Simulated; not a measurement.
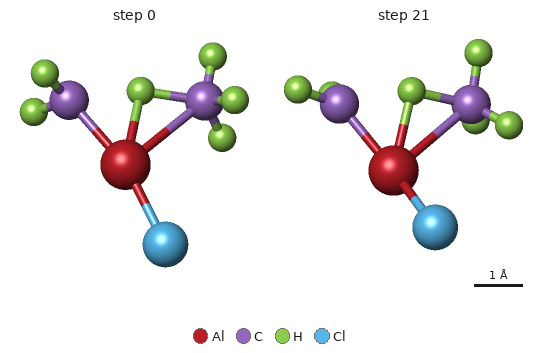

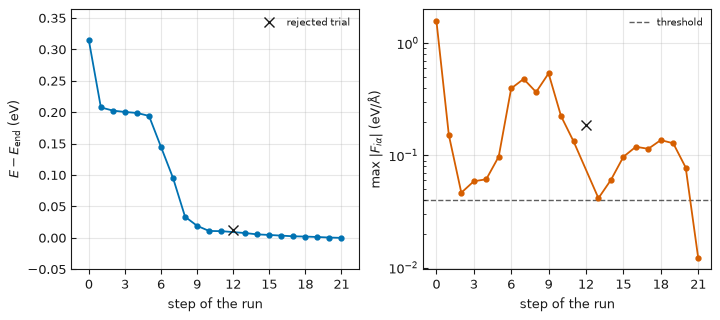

First and last geometry of a constrained relaxation of C$_{2}$H$_{6}$AlCl, with the history of the run. A ball-and-stick model, seen at a tilt.

The reaction that was planned forms C2–H4 and breaks Al1–C2, C3–H4 (atoms numbered from 1 in input order).

Level of theory: RKS PBE0-D4/def2-SVP. Settings: held fixed: the distance between atoms 2 (C) and 4 (H), the distance between atoms 1 (Al) and 2 (C), the distance between atoms 3 (C) and 4 (H), counting from 1; force threshold 0.04 eV/Å; at most 150 steps.

Did the run converge, and what did it change?

It converged. The atom that moves furthest after the best rigid fit is an H atom (0.74 Å). By element the largest moves are H 0.74 Å, Cl 0.69 Å, Al 0.17 Å, C 0.14 Å. Near-neighbour distances that change, for instance: Al–Cl 2.044 → 2.105 Å, Al–C 1.898 → 1.849 Å, Al–H 1.830 → 1.806 Å, C–H 1.093 → 1.100 Å. Bond angles that change, for instance: C–Al–Cl 165.2° → 145.1°, H–Al–Cl 145.0° → 130.4°, Al–C–H 143.5° → 132.2°. Over 20 accepted moves (21 points after the start) the energy falls by 0.314 eV. Largest force component left free by the constraints: 1.6 eV/Å at the start, 0.012 eV/Å at the end. The line search rejected the trial step at point 12 of the run, counted from 0.

```
step  E − E(0), eV  largest force component, eV/Å      note
   0        0.0000                         1.5907          
   1       -0.1068                         0.1520          
   2       -0.1119                         0.0466          
   3       -0.1140                         0.0589          
   4       -0.1156                         0.0614          
   5       -0.1203                         0.0977          
   6       -0.1698                         0.3957          
   7       -0.2192                         0.4805          
   8       -0.2808                         0.3673          
   9       -0.2953                         0.5385          
  10       -0.3035                         0.2244          
  11       -0.3038                         0.1339          
  12       -0.3021                         0.1869  rejected
  13       -0.3068                         0.0417          
  14       -0.3089                         0.0605          
  15       -0.3098                         0.0973          
  16       -0.3109                         0.1196          
  17       -0.3120                         0.1147          
  18       -0.3124                         0.1372          
  19       -0.3131                         0.1284          
  20       -0.3140                         0.0782          
  21       -0.3145                         0.0123
```

Run time: a run of the PBE0-D4/def2-SVP calculation behind this (10 atoms in its input) took 45 s of wall time on 4 threads of Arm Neoverse N1. Command: `dft run in.yaml --threads 4 --pin off --events-out ev --progress --plain --max-ram 9574MiB`. The host was shared with other jobs. The program was a development build.
